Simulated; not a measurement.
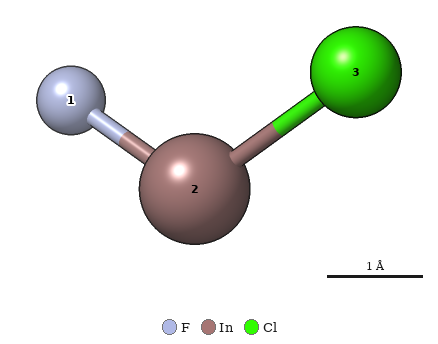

Fig. 1: The input geometry (ball-and-stick view, seen at a tilt; atoms are numbered from 1 in the order of the input). Sticks mark near contacts. Bond lengths as drawn: Cl–In 2.29 Å and F–In 1.93 Å.

**Geometry relaxation of InClF**

- system: InClF, multiplicity 2
- method: r2SCAN/def2-SVP, UKS, core potentials def2-SVP

Figures and captions count atoms from 1; the log counts them from 0 in places.

### Input file
```yaml
basis:
  gaussian:
    orbitals: def2-SVP
crystal:
  periodic: [false, false, false]
  atoms:
    - {symbol: F, position_ang: [0.230900, 0.992100, 1.678900]}
    - {symbol: In, position_ang: [0.019100, 0.009200, 0.035600]}
    - {symbol: Cl, position_ang: [-1.394700, 0.871700, -1.539000]}
magnetization:
  spin_polarized: true
  initial_magnetization: 1
hamiltonian:
  xc: r2scan
relax: {}
```

Machine: 1 thread of Arm Neoverse V2, 24 GiB of memory available, shared host.

Launched with:
```bash
dft run input.yaml --threads 1 --pin off --max-ram 3480MiB --events-out events.jsonl --progress --plain --runs-dir runs
```

### What the program printed
```
The last accepted step is kept in runs//last_step.txt (removed where the run ends without a failure and the disk answers)
Functional definition: r2SCAN
  name "r2SCAN"
  parameter k0 = 0.174
  parameter k1 = 0.065
  parameter a1 = 4.9479
  exchange = r2scan_x(k0 = k0, k1 = k1, a1 = a1)
  correlation = r2scan_c
659 factors; their error is unknown
mean field evaluation 1: about -20405.3220 eV, gradient 3.0e1 eV
mean field evaluation 2: about -20328.3856 eV, gradient 1.4e2 eV
mean field evaluation 4: about -20408.1139 eV, gradient 1.0e1 eV
mean field evaluation 8: about -20408.6528 eV, gradient 1.1e-1 eV
mean field evaluation 16: about -20408.6529 eV, gradient 2.7e-5 eV
mean field -20408.65287548 eV, -750.0041596921 hartree, gradient 2.7e-5 eV, S^2 0.753640; 0 other end points of the search recorded, 0 dependent functions left out
the calculation of the forces begins
reference -20408.65289349 eV, -750.0041603538 hartree; 24, 23 occupied and 34, 35 virtual orbitals, 659 factors
relax step   1: F+E_penalty+E_count = -20408.65287548 eV  Δ(F+E_penalty+E_count) = +0.000e0 eV  max|allowed force component| = 1.125e0 eV/Å  Δτ_max = 0.0000 Å  (31 SCF iters, accepted)
these checks for a lower state are left out or cut short: starts, cluster_reference, orbital_swaps, neighbouring_geometries, increment
659 factors; their error is unknown
mean field -20408.74162394 eV, -750.0074211378 hartree, gradient 9.1e-6 eV, S^2 0.754188; 0 other end points of the search recorded, 0 dependent functions left out
the calculation of the forces begins
reference -20408.74164184 eV, -750.0074217956 hartree; 24, 23 occupied and 34, 35 virtual orbitals, 659 factors
relax step   2: F+E_penalty+E_count = -20408.74162394 eV  Δ(F+E_penalty+E_count) = -8.875e-2 eV  max|allowed force component| = 1.250e-1 eV/Å  Δτ_max = 0.0629 Å  (34 SCF iters, accepted)
these checks for a lower state are left out or cut short: starts, cluster_reference, orbital_swaps, neighbouring_geometries, increment
659 factors; their error is unknown
mean field evaluation 32: about -20408.7421 eV, gradient 2.1e-5 eV
mean field -20408.74210699 eV, -750.0074388897 hartree, gradient 2.1e-5 eV, S^2 0.754211; 0 other end points of the search recorded, 0 dependent functions left out
the calculation of the forces begins
reference -20408.74212489 eV, -750.0074395473 hartree; 24, 23 occupied and 34, 35 virtual orbitals, 659 factors
relax step   3: F+E_penalty+E_count = -20408.74210699 eV  Δ(F+E_penalty+E_count) = -4.831e-4 eV  max|allowed force component| = 1.199e-2 eV/Å  Δτ_max = 0.0043 Å  (36 SCF iters, accepted)
these checks for a lower state are left out or cut short: starts, cluster_reference, orbital_swaps, neighbouring_geometries, increment
659 factors; their error is unknown
mean field -20408.74211234 eV, -750.0074390863 hartree, gradient 4.2e-5 eV, S^2 0.754214; 0 other end points of the search recorded, 0 dependent functions left out
the calculation of the forces begins
reference -20408.74213024 eV, -750.0074397439 hartree; 24, 23 occupied and 34, 35 virtual orbitals, 659 factors
relax step   4: F+E_penalty+E_count = -20408.74211234 eV  Δ(F+E_penalty+E_count) = -5.349e-6 eV  max|allowed force component| = 1.942e-3 eV/Å  Δτ_max = 0.0010 Å  (24 SCF iters, accepted)
```

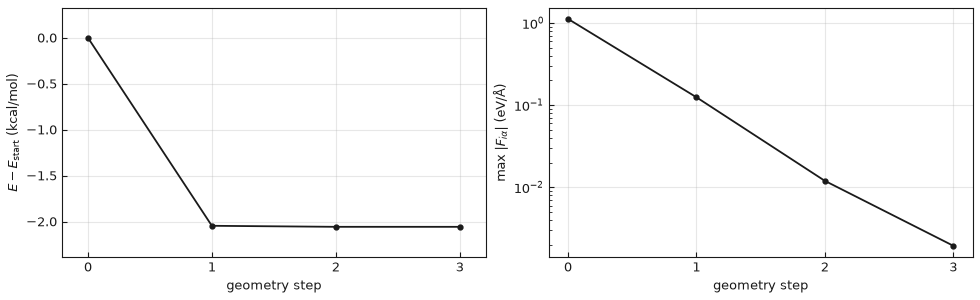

Fig. 2: Progress of the relaxation, step by step (the first geometry is step 0 here and step 1 in the log).

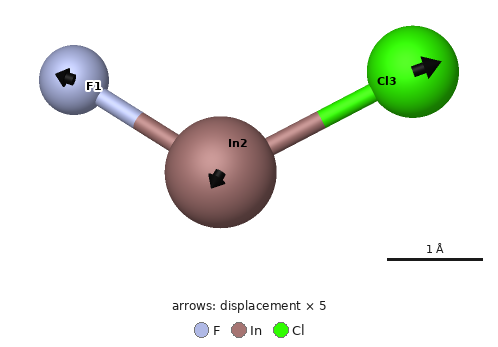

Fig. 3: The starting structure with the displacements as black arrows, magnified 5 times (ball-and-stick view, seen at a tilt). The two geometries are laid on each other by the best rigid fit. Cl3 moves most after the best rigid fit: 0.065 Å. Largest moves by element: Cl 0.065 Å, F 0.044 Å, In 0.042 Å. Distances before and after: In2–Cl3 2.285 → 2.384 Å, F1–In2 1.926 → 1.974 Å. After 3 geometry steps the energy has fallen by 2.06 kcal/mol. The largest force component goes from 1.1 to 0.0019 eV/Å. (Atoms are counted from 1 in the order of the input.)

```
659 factors; their error is unknown
mean field -20408.74211234 eV, -750.0074390863 hartree, gradient 4.2e-5 eV, S^2 0.754214; 1 other end points of the search recorded, 0 dependent functions left out
the calculation of the forces begins
reference -20408.74213024 eV, -750.0074397439 hartree; 24, 23 occupied and 34, 35 virtual orbitals, 659 factors
Total energy: -20408.74213024 eV, -750.0074397439 hartree
Atom 0 at     0.242652     1.006074     1.718747 Å, force    -0.000089    -0.000378    -0.000645 eV/Å
Atom 1 at     0.045081    -0.021787     0.045380 Å, force     0.001275    -0.000365     0.001942 eV/Å
Atom 2 at    -1.432434     0.888713    -1.588627 Å, force    -0.001186     0.000743    -0.001297 eV/Å
Dipole moment:     0.272934    -0.504179    -0.123361 e Å
```

### Trajectory as extended XYZ (Å, eV, eV/Å), 4 frames, from step=1 to step=4
```
3
Properties=species:S:1:pos:R:3:forces:R:3 step=1 energy=-20408.65287
F     0.2309    0.9921    1.6789    0.0988   0.5784   0.9183
In    0.0191    0.0092    0.0356    0.7685  -1.1254   0.0250
Cl   -1.3947    0.8717   -1.5390   -0.8673   0.5471  -0.9433
3
Properties=species:S:1:pos:R:3:forces:R:3 step=2 energy=-20408.74162
F     0.2407    1.0052    1.7140    0.0150   0.0711   0.1183
In    0.0465   -0.0219    0.0480   -0.0223  -0.0656  -0.1250
Cl   -1.4319    0.8897   -1.5864    0.0073  -0.0056   0.0067
3
Properties=species:S:1:pos:R:3:forces:R:3 step=3 energy=-20408.74211
F     0.2421    1.0062    1.7179    0.0019   0.0059   0.0111
In    0.0456   -0.0223    0.0456   -0.0034  -0.0044  -0.0120
Cl   -1.4324    0.8891   -1.5880    0.0015  -0.0015   0.0009
3
Properties=species:S:1:pos:R:3:forces:R:3 step=4 energy=-20408.74211
F     0.2427    1.0061    1.7187   -0.0001  -0.0004  -0.0006
In    0.0451   -0.0218    0.0454    0.0013  -0.0004   0.0019
Cl   -1.4324    0.8887   -1.5886   -0.0012   0.0007  -0.0013
```

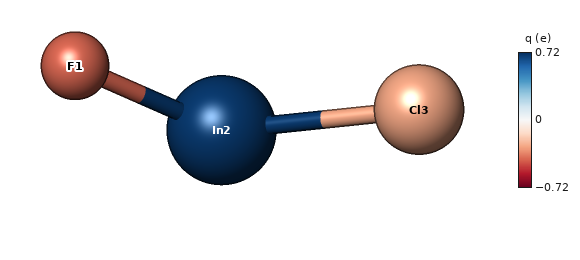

Fig. 4: Mulliken charges, as the colour of each atom (ball-and-stick view, seen at an oblique angle; atoms are numbered from 1 in the order of the input). By element: F −0.41, In +0.69 and Cl −0.28 e.

### Results in brief

```json
{"quantity": "outcome", "value": "converged"}
{"quantity": "total energy", "value": "−750.007440 hartree"}
{"quantity": "basis functions", "value": "58"}
{"quantity": "largest force", "value": "0.002 eV/Å"}
{"quantity": "⟨S²⟩", "value": "0.754"}
{"quantity": "SCF solution under orbital rotations", "value": "stable"}
{"quantity": "dipole moment", "value": "2.82 D"}
{"quantity": "wall time", "value": "23 s"}
{"quantity": "peak memory", "value": "0.16 GiB"}
```
